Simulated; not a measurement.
## fcc Cu(100) / fcc Pd(100) interface: specific resistance

Aim: the specific resistance of the fcc Cu(100) / fcc Pd(100) interface.

Method: plane-wave DFT, PBE, PAW files; ballistic transport by layer matching (Landauer), zero bias; PAW set soft_1, in the first sound run; inputs show where later runs differ.

## 1. The structure

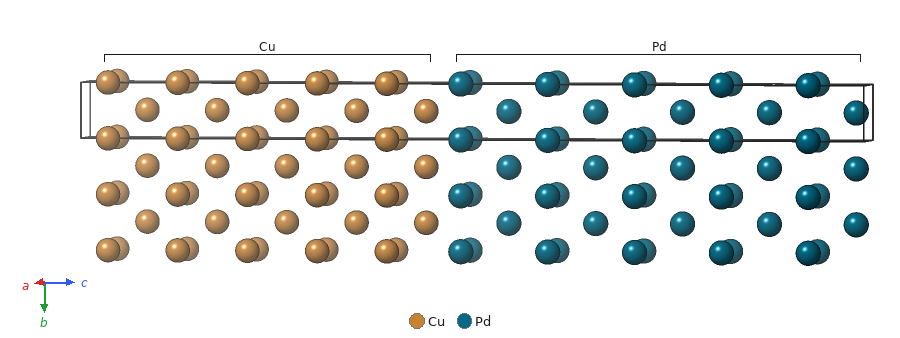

The starting structure, seen from the side, with the c axis across the page (copper orange, palladium blue). 1×3×1 cells are drawn. Some periodic images of atoms are drawn too.

The cell holds 20 atoms: 10 Cu and 10 Pd. Its edges and angles: a = 2.653 Å, b = 2.653 Å, c = 37.675 Å, α = 90.0°, β = 90.0°, γ = 90.0°. It derives from Cu and Pd. Regions: Cu, 10 atoms (10 Cu); Pd, 10 atoms (10 Pd). The structure's axis is c.

## 2. Transmission: PBE

Both metals share one in-plane lattice, the mean of the two, each at its own atomic volume. The two leads are named in the middle of each metal, so that only one of the cell's two interfaces is crossed. The mesh across the current, 46×46, is finer than the density's, because channels open and close sharply across the zone. Energies from -0.27 to 0.27 eV in steps of 0.036 eV cover the slope of the Fermi function at 300 K, so the program can form a conductance.

input.yaml

```yaml
crystal:
  lattice:
    - [2.6533333436, 0.0, 0.0]
    - [0.0, 2.6533333436, 0.0]
    - [0.0, 0.0, 37.6747782303]
  atoms:
    - { symbol: Cu, position: [0.0, 0.0, 0.0265429565] }
    - { symbol: Cu, position: [0.5, 0.5, 0.0710692109] }
    - { symbol: Cu, position: [0.0, 0.0, 0.1155954653] }
    - { symbol: Cu, position: [0.5, 0.5, 0.1601217196] }
    - { symbol: Cu, position: [0.0, 0.0, 0.204647974] }
    - { symbol: Cu, position: [0.5, 0.5, 0.2491742284] }
    - { symbol: Cu, position: [0.0, 0.0, 0.2937004828] }
    - { symbol: Cu, position: [0.5, 0.5, 0.3382267372] }
    - { symbol: Cu, position: [0.0, 0.0, 0.3827529916] }
    - { symbol: Cu, position: [0.5, 0.5, 0.4272792459] }
    - { symbol: Pd, position: [0.0, 0.0, 0.4772792459] }
    - { symbol: Pd, position: [0.5, 0.5, 0.5327529916] }
    - { symbol: Pd, position: [0.0, 0.0, 0.5882267372] }
    - { symbol: Pd, position: [0.5, 0.5, 0.6437004828] }
    - { symbol: Pd, position: [0.0, 0.0, 0.6991742284] }
    - { symbol: Pd, position: [0.5, 0.5, 0.754647974] }
    - { symbol: Pd, position: [0.0, 0.0, 0.8101217196] }
    - { symbol: Pd, position: [0.5, 0.5, 0.8655954653] }
    - { symbol: Pd, position: [0.0, 0.0, 0.9210692109] }
    - { symbol: Pd, position: [0.5, 0.5, 0.9765429565] }
kpoints:
  mp_grid: { grid: [14, 14, 1] }
hamiltonian:
  xc: pbe
  pseudopotentials: { kind: paw, paw: { folder: soft_1 } }
scf:
  occupations: { method: fermi_dirac, width: 0.1 }
output:
  transmission:
    leads: [[4, 5], [14, 15]]
    kmesh: [46, 46]
    e_range: [-0.27, 0.27]
    de: 0.036
  write_potential: true
  write_density: true
  volumetric_format: npy
  elf: true
```

Command:

```console
dft run input.yaml --threads 4 --pin off --max-ram 15360MiB --backend cpu --events-out ev --progress --plain --runs-dir out
```

Numbers of over 12 decimals in the logs are rounded to 6 here.

What it wrote:

```text
Engine: dft, aarch64-unknown-linux-gnu
Pseudopotentials: kind: paw
Pseudopotential: Cu, paw, valence charge 19, recommended cutoff 420 eV (normal), soft_1/Cu.paw
Pseudopotential: Pd, paw, valence charge 18, recommended cutoff 420 eV (normal), soft_1/Pd.paw
Functional definition: PBE
  parameter kappa = 0.804
  parameter beta = 0.066725
  exchange = pbe_x(kappa = kappa, mu = beta*pi^2/3)
  correlation = pbe_c(beta = beta)
Crystal: 20 atoms, lattice volume = 265.237 Å³
Basis set: ecut = 420 eV, 5217 PW (Γ)
Bands: 222, of which v1, the nominal top of the filled ones, is band 185 counted from 1 (184 counted from 0)
Symmetry: 16 space group operations
Space group: P4/nmm (ITA 129), of the structure as read, at distance tolerance 6.4e-5 Å
k-points: 36 of 196
Non-local potential: Cu, projectors of the file, l = 0: 3, l = 1: 2, l = 2: 3, l = 3: 1
Non-local potential: Pd, projectors of the file, l = 0: 2, l = 1: 2, l = 2: 2, l = 3: 1
PAW form: soft (Blöchl's): semilocal exchange-correlation on the pseudo side does not see the compensation charge
PAW one-centre angular grid: Cu, 590 points (default); XC on 64 Gauss nodes
PAW one-centre angular grid: Pd, 590 points (default); XC on 64 Gauss nodes
Initial density: superposition of atomic densities (chi_scale 0.1, normalization cell, long waves of neutral atoms (reshape's long-wave potential 48.09 eV rms, cloud 2.71 Å wide))
Initial wavefunctions: pseudopotential atomic-orbital guess
Functional: x = pbe(κ = 0.804, μ = 0.219515), c = pbe(β = 0.066725)
SCF iter   1: F=—  HF=-136015.380985 eV  |F-HF|=—  |Δ(HF+E_count)|=         —  Δρ=2.24e-1  dr2=2.39e3  ethr=3.10e-3  ⟨swp⟩=4.5  Hψ=24137  notcnv=0  defer=140
preconditioner: auto → Kerker (q_TF=auto, 2.884 Å⁻¹)  [metal: Δε(μ)=0.002 eV  Ē_g=9.263 eV  σ=0.100 eV  W_gap=0.00  n_scr=110 (ndim 8)  ℏωp=33.0 eV  f_vac=0.000  D(μ)=18.28/eV (n_scr^D=218)]
SCF iter   2: F=—  HF=-135989.585961 eV  |F-HF|=—  |Δ(HF+E_count)|=    2.58e1  Δρ=1.03e-1  dr2=9.24e2  ethr=3.10e-3  ⟨swp⟩=2.1  Hψ=15714  notcnv=0  defer=636
SCF iter   3: F=—  HF=-135981.755691 eV  |F-HF|=—  |Δ(HF+E_count)|=    7.83e0  Δρ=4.14e-2  dr2=4.56e0  ethr=3.10e-3  ⟨swp⟩=2.2  Hψ=13361  notcnv=0  defer=697
SCF iter   4: F=—  HF=-135981.369414 eV  |F-HF|=—  |Δ(HF+E_count)|=   3.86e-1  Δρ=2.13e-2  dr2=2.01e1  ethr=1.23e-3  ⟨swp⟩=2.0  Hψ=13338  notcnv=0  defer=756  recentre
SCF iter   5: F=—  HF=-135981.104992 eV  |F-HF|=—  |Δ(HF+E_count)|=   2.64e-1  Δρ=4.49e-3  dr2=1.99e0  ethr=1.23e-3  ⟨swp⟩=2.0  Hψ=8449  notcnv=0  defer=756
SCF iter   6: F=—  HF=-135981.087060 eV  |F-HF|=—  |Δ(HF+E_count)|=   1.79e-2  Δρ=2.49e-3  dr2=1.48e-1  ethr=5.38e-4  ⟨swp⟩=1.1  Hψ=9235  notcnv=0  defer=737
SCF iter   7: F=—  HF=-135981.084719 eV  |F-HF|=—  |Δ(HF+E_count)|=   2.34e-3  Δρ=2.94e-3  dr2=8.33e-2  ethr=4.00e-5  ⟨swp⟩=1.3  Hψ=7533  notcnv=0  defer=737
SCF iter   8: F=—  HF=-135981.081056 eV  |F-HF|=—  |Δ(HF+E_count)|=   3.66e-3  Δρ=7.21e-4  dr2=2.68e-2  ethr=2.25e-5  ⟨swp⟩=1.8  Hψ=7778  notcnv=0  defer=737
SCF iter   9: F=—  HF=-135981.081063 eV  |F-HF|=—  |Δ(HF+E_count)|=   7.86e-6  Δρ=5.20e-4  dr2=1.54e-2  ethr=7.24e-6  ⟨swp⟩=1.0  Hψ=7242  notcnv=0  defer=737
SCF iter  10: F=—  HF=-135981.081022 eV  |F-HF|=—  |Δ(HF+E_count)|=   4.16e-5  Δρ=3.19e-4  dr2=2.22e-3  ethr=4.16e-6  ⟨swp⟩=1.0  Hψ=7242  notcnv=0  defer=737
SCF iter  11: F=—  HF=-135981.080986 eV  |F-HF|=—  |Δ(HF+E_count)|=   3.58e-5  Δρ=1.24e-4  dr2=6.64e-4  ethr=6.01e-7  ⟨swp⟩=1.0  Hψ=7242  notcnv=0  defer=737
SCF iter  12: F=—  HF=-135981.080987 eV  |F-HF|=—  |Δ(HF+E_count)|=   1.03e-6  Δρ=4.23e-5  dr2=8.64e-5  ethr=1.79e-7  ⟨swp⟩=1.0  Hψ=7242  notcnv=0  defer=737
SCF iter  13: F=—  HF=-135981.080895 eV  |F-HF|=—  |Δ(HF+E_count)|=   9.19e-5  Δρ=1.54e-5  dr2=2.55e-5  ethr=2.33e-8  ⟨swp⟩=1.0  Hψ=7330  notcnv=0  defer=737
SCF iter  14: F=—  HF=-135981.080895 eV  |F-HF|=—  |Δ(HF+E_count)|=   4.81e-7  Δρ=8.45e-6  dr2=1.70e-6  ethr=6.88e-9  ⟨swp⟩=1.0  Hψ=7257  notcnv=0  defer=737
SCF iter  15: F=—  HF=-135981.080895 eV  |F-HF|=—  |Δ(HF+E_count)|=   3.96e-8  Δρ=5.77e-6  dr2=2.52e-7  ethr=4.60e-10  ⟨swp⟩=1.0  Hψ=7242  notcnv=0  defer=737
SCF iter  16: F=-135981.080895 eV  HF=-135981.080895 eV  |F-HF|=3.40e-8  |Δ(HF+E_count)|=   1.17e-8  Δρ=2.85e-6  dr2=3.29e-8  ethr=2.70e-11  ⟨swp⟩=8.9  Hψ=27285  notcnv=0
SCF 1 converged in 16 iterations: F = -135981.080895 eV  dr2 = 3.29e-8
  greatest PAW one-centre occupation: 1.000 electrons in one spin orbital (limit 2), on the Cu atom at site 9 (counted from 0), in its partial waves of l = 0
transmission: 1020 of 10200 steps passed
transmission: 2040 of 10200 steps passed
[...]
transmission: 10200 of 10200 steps passed
SCF converged after 16 iterations
Free energy (F): -135981.080895 eV
Harris-Foulkes:  -135981.080895 eV  (|F-HF|=3.40e-8)
Internal energy: -135980.452094 eV  (E = F + TS)
E sigma→0 (E₀):  -135980.766494 eV
Entropy (-TS):   -0.628801 eV (-31.440 meV/atom)
Fermi energy:    18.202577 eV
--- Per-component energies (eV) ---
  E_band       = -4967.535876
  E_kinetic    = 7108.954824
  E_local      = -114650.343047  (includes V_loc(G=0)·N_el)
  E_nonlocal   = 12607.362451
  E_hartree    = 52146.931212
  E_xc         = -2077.725443
  E_vxc        = -2646.303988  (∫ρ·V_xc dr)
  E_paw        = -56259.170758  (= ΣΔE_a)
  E_vpaw       = -11681.091527  (= ΣTr[D̂ρ^β])
  E_aug_tail   = 0.012600  (compensation charges beyond the density's cutoff)
  E_ewald      = -34856.473933
  E_smearing   = -0.628801  (= −TS)
  E_closure    = -0.000000  (closes the sum)
  Σ components = -135981.080895   (vs F -135981.080895, Δ=0.00e0)
--- Band table (eV; the first three rows and the last of 36) ---
  k-point 0: bands = [... 181 lower, 17.6013, 17.6833, 17.7800, 17.8845, 17.9044, 17.9044, 17.9884, 18.0834, ... 33 higher]
  k-point 1: bands = [... 181 lower, 17.5629, 17.6571, 17.7162, 17.7718, 17.8096, 17.8674, 17.9980, 18.0019, ... 33 higher]
  k-point 2: bands = [... 181 lower, 17.5159, 17.5523, 17.7070, 17.7173, 17.7693, 17.8070, 17.8338, 17.9147, ... 33 higher]
  k-point 35: bands = [... 181 lower, 19.2437, 20.0326, 20.0326, 20.9588, 20.9588, 21.9391, 21.9391, 22.4596, ... 33 higher]
--- Transmission ---
  basis      : 61 plane waves across, 34 finite elements along
  points     : 300, standing for a mesh of 46 x 46
  filling    : by the input's occupations and mesh, since the crystals that have channels conduct as metals do. If one of these is a semiconductor, that mesh has misplaced its level
  energies   : 16 from -0.270000 to 0.270000 eV about the Fermi level, 0.036000 eV apart; the leads are filled to 0.000000 eV, and channels, transmission and decay are at 0.018000 eV
  crystal 0  : Cu1, at the sites [4, 5], period 1.6775 Å, over 16.78 Å; its Hamiltonian steps by up to 3.9 meV
    offset         : up to 0.0000 Å between an atom of the period and one for which it stands
    filled         : 8.2 meV over the level at which it is neutral
    channels       : 9.872401e-1 a spin
    conductance    : 1.0892e15 S/m² at 300 K; may be off by some 0.0 % by where its bands' edges are placed, 2.1 % from the k-mesh, 0.0 % from the distance to neutral
    slowest decay  : 0.0084 /Å at (0.5000, 0.1087)
  crystal 1  : Pd1, at the sites [14, 15], period 2.0900 Å, over 20.90 Å; its Hamiltonian steps by up to 0.2 meV
    offset         : up to 0.0000 Å between an atom of the period and one for which it stands
    filled         : 33.6 meV over the level at which it is neutral
    channels       : 1.301985e0 a spin
    conductance    : 1.4825e15 S/m² at 300 K; may be off by some 0.0 % by where its bands' edges are placed, 2.0 % from the k-mesh, 8.4 % from the distance to neutral
    slowest decay  : 0.0049 /Å at (0.4348, 0.0000)
  junction   : crystal 0 to crystal 1, 9.25 to 25.99 Å
    transmission   : 5.940670e-1 a spin
    conductance    : 6.6884e14 S/m² at 300 K (6.7173e14 on every other point, 6.7123e14 on every other energy)
    error estimate : 0.4 % from the energy spacing and 0.3 % from band edges of the leads and from resonances (wavevectors taken as independent; lower de), 2.2 % from the k-mesh, 2.4 % from the steps of its leads' Hamiltonians or their offsets (lay more layers), 2.9 % from the distance to neutral
    resistance     : 6.9861e-4 Ω µm² beyond half of each lead's own
```

The job ended after 4.6 min (4 threads of Arm Neoverse V1, shared host; peak memory 2.3 GiB).

In the SCF lines HF is the Harris–Foulkes energy and dr2 the Hartree energy of the density residual, in eV; the loop may stop once dr2 is under the threshold and the program's other checks hold. Hψ counts applications of the Hamiltonian.

Numbers from this step:

```yaml
free_energy: -135981.0809 eV
energy_at_zero_smearing: -135980.7665 eV
fermi_energy: 18.20 eV
cell_area: 7.040 Å²
step_of_the_lead_s_potential: 3.9 meV
ballistic_conductance_of_the_lead: 1.09e15 S/m²
estimated_errors_of_the_lead_s_conductance: 0, 2.1, 0 % (band edges, k-mesh, distance from neutral)
lead_conductance_per_cell: 0.9897 G₀
step_of_the_upper_lead_s_potential: 0.2 meV
ballistic_conductance_of_the_upper_lead: 1.48e15 S/m²
conductance_of_the_junction: 6.69e14 S/m²
junction_conductance_per_cell: 0.6077 G₀
estimated_errors_of_the_junction_s_conductance: 0.4, 0.3, 2.2, 2.4, 2.9 % (energy step, band edges, k-mesh, leads' steps, distance from neutral)
area_resistance_that_the_stack_adds_contact_term_taken_off_spin_by_spin: 0.6986 fΩ m²
```

Per spin. Table of transmission, zone mean by energy, zero at the Fermi level:

```
energy (eV)  transmission, zone mean
     -0.270                    0.717
     -0.234                    0.699
     -0.198                    0.692
     -0.162                    0.678
     -0.126                    0.659
     -0.090                    0.654
     -0.054                    0.634
     -0.018                    0.627
      0.018                    0.594
      0.054                    0.570
      0.090                    0.550
      0.126                    0.552
      0.162                    0.553
      0.198                    0.558
      0.234                    0.554
      0.270                    0.560
```

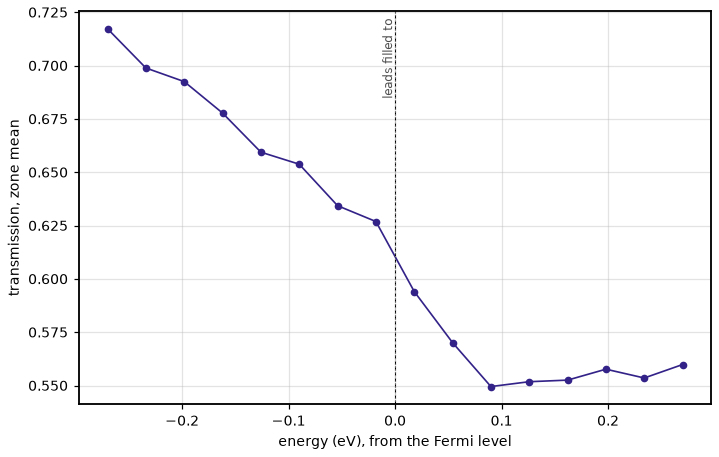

Transmission, zone mean, plotted against energy.

Per spin. Open channels, zone mean against energy, zero at the Fermi level:

| energy (eV) | lead | upper lead |
| --- | --- | --- |
| -0.270 | 0.959 | 2.21 |
| -0.234 | 0.959 | 2.13 |
| -0.198 | 0.963 | 2.05 |
| -0.162 | 0.966 | 1.87 |
| -0.126 | 0.974 | 1.71 |
| -0.090 | 0.974 | 1.65 |
| -0.054 | 0.983 | 1.52 |
| -0.018 | 0.995 | 1.42 |
| 0.018 | 0.987 | 1.30 |
| 0.054 | 0.987 | 1.18 |
| 0.090 | 0.991 | 0.905 |
| 0.126 | 0.995 | 0.797 |
| 0.162 | 0.995 | 0.714 |
| 0.198 | 0.997 | 0.686 |
| 0.234 | 1.00 | 0.632 |
| 0.270 | 1.01 | 0.647 |

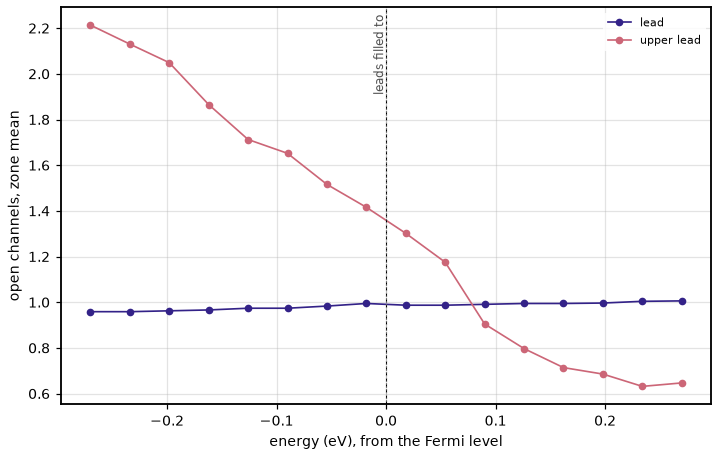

Open channels, zone mean, plotted against energy.

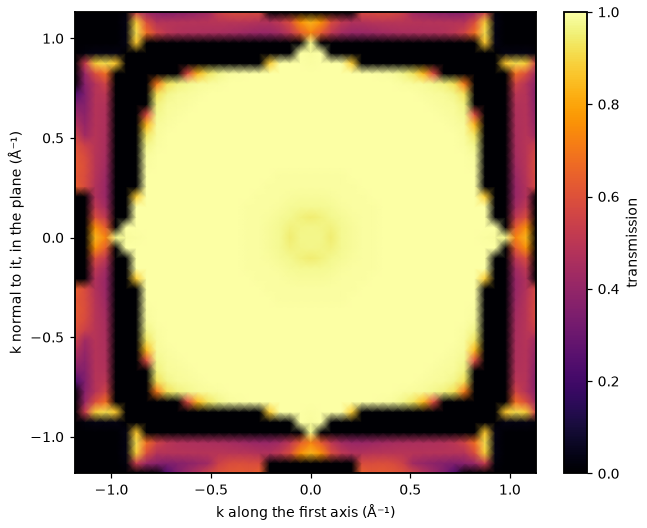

Transmission over k1 and k2. At -0.0180 eV from the Fermi level (the log's summary may quote the solved energy on the other side of it).

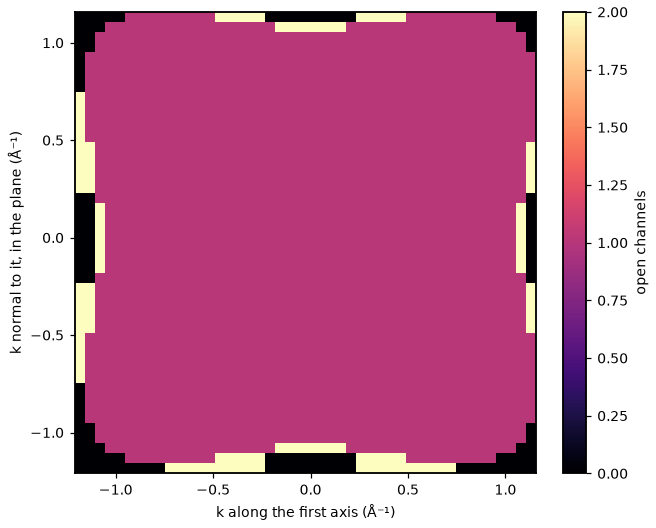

Open channels over k1 and k2. At -0.0180 eV from the Fermi level (the log's summary may quote the solved energy on the other side of it).

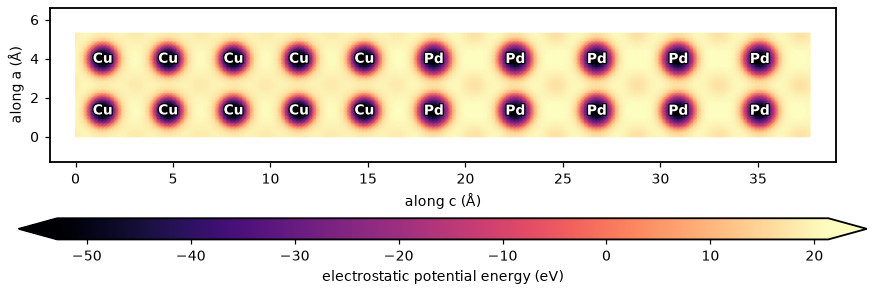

Electrostatic potential energy in the ca plane at fractional y = 0.000, with atoms of Cu and Pd within 0.2 Å of it. With pseudopotentials it is smooth inside the atoms' cores, unlike the true potential. The map starts off the cell's origin, so that atoms lie inside it.

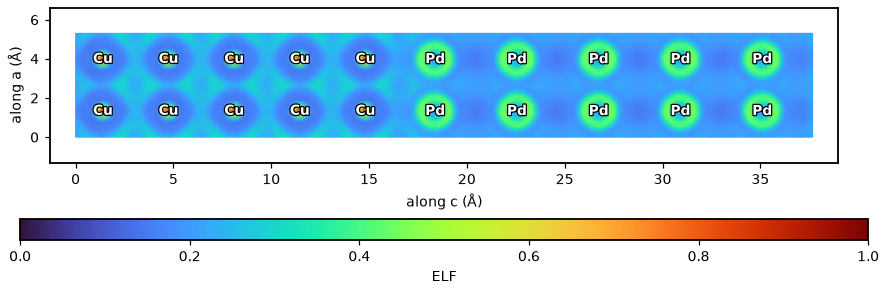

ELF in the ca plane at fractional y = 0.000, with atoms of Cu and Pd within 0.2 Å of it. It is the smooth field of the valence electrons, not physical close to the nuclei. The map starts off the cell's origin, so that atoms lie inside it.

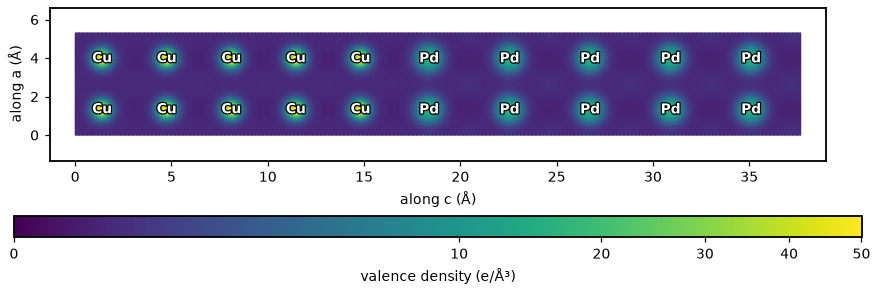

Valence density in the ca plane at fractional y = 0.000, with atoms of Cu and Pd within 0.2 Å of it. It is the smooth field of the valence electrons, not physical close to the nuclei. The map starts off the cell's origin, so that atoms lie inside it. The colour scale is stretched toward low values.

The larger of the two leads' potential steps is 3.9 meV from period to period, small in itself. The program estimates the junction's conductance to 2.2 % from the k-mesh, 2.9 % from the leads' distance from neutral and 2.4 % from their steps.

## 3. Resistance: PBE

This step: plane-wave DFT, PBE, PAW files; ballistic transport by layer matching (Landauer), zero bias; specific resistance of one interface, 1/T less the mean of the leads' 1/N; PAW set soft_1.

Numbers from this step:

* area resistance: 0.7028 fΩ m²
* T over the leads' mean channel count: 0.5181
* twice the interface resistance (2AR, or 2AR* for magnets): 1.406 fΩ m²

Twice the interface resistance is 1.41 fΩ m² here.

By hand, with T and the leads' channels N averaged over the energies near the Fermi level: RA = A (h/2e²)(1/T − ½[1/N₁ + 1/N₂]) = 7.040×10⁻²⁰ m² × 12 906 Ω × (1/0.6063 − ½[1/0.9882 + 1/1.352]) = 0.703 fΩ m².

[end of part 1 of 3]

[Logs are printed without paths, hosts, clocks, repeated set-up lines and the standing remarks that a program may print on its own settings, such as how far it seeks lower states.]

[Hosts, paths, dates, database ids (printed as entryN), source tags and the programs' standing remarks are cut or masked in the printed files.]
